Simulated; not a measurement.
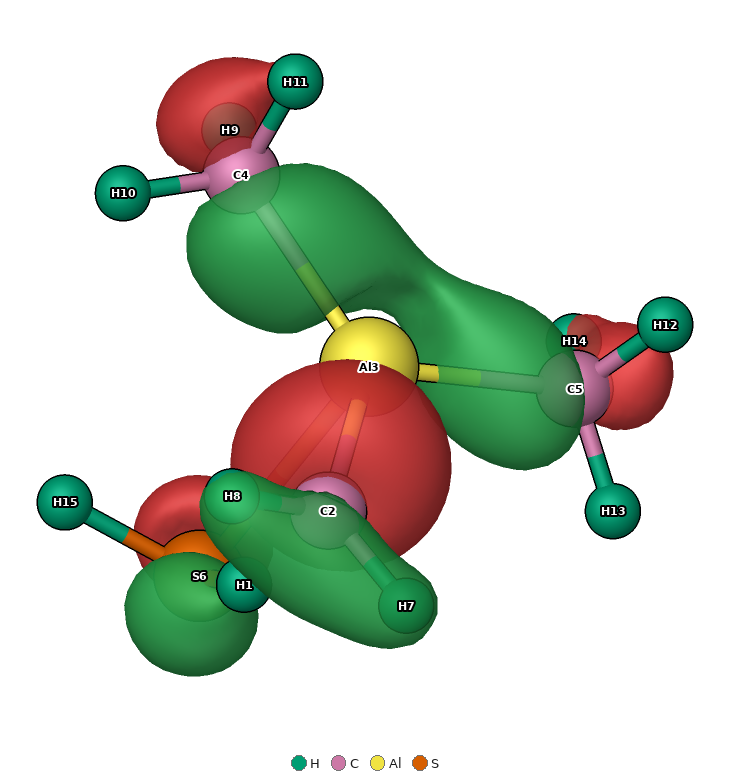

C₃H₁₀AlS (doublet). The HOMO−1 (β) at ±0.15 Å⁻³ᐟ² (green and red are the two phases), seen at a tilt.

A transition-state structure; geometry: PBE0-D4/def2-TZVP.

The calculation used UKS PBE0-D4/def2-TZVPP.

```xyz
15

H    -0.3890   -1.8541   -0.2274
C     1.1977   -1.4529   -0.2324
Al    0.1365    0.2233   -0.0752
C     0.0467    1.0177    1.7143
C    -0.1284    1.2246   -1.7368
S    -1.8187   -1.4900   -0.1135
H     1.5431   -1.8835   -1.1745
H     1.6113   -2.0007    0.6167
H    -0.8555    1.6236    1.8439
H     0.0588    0.2647    2.5083
H     0.9028    1.6786    1.8904
H     0.7440    1.8478   -1.9619
H    -0.2817    0.5678   -2.5983
H    -0.9925    1.8924   -1.6720
H    -1.7755   -1.6595    1.2185
```

### What is the character of this orbital?

Its weight (Hirshfeld) is mainly on C2 (about 30 %), Al3 (about 15 %), C4 (about 15 %), S6 (about 10 %) and C5 (about 10 %). Its energy is −7.75 eV.

Run time: the PBE0-D4/def2-TZVPP run behind this (15 atoms in its input) took 16 s on one NVIDIA H100 GPU, with 5 threads of AMD EPYC 7R13. The host and GPU were shared, so the time is rough. The program was a development build.
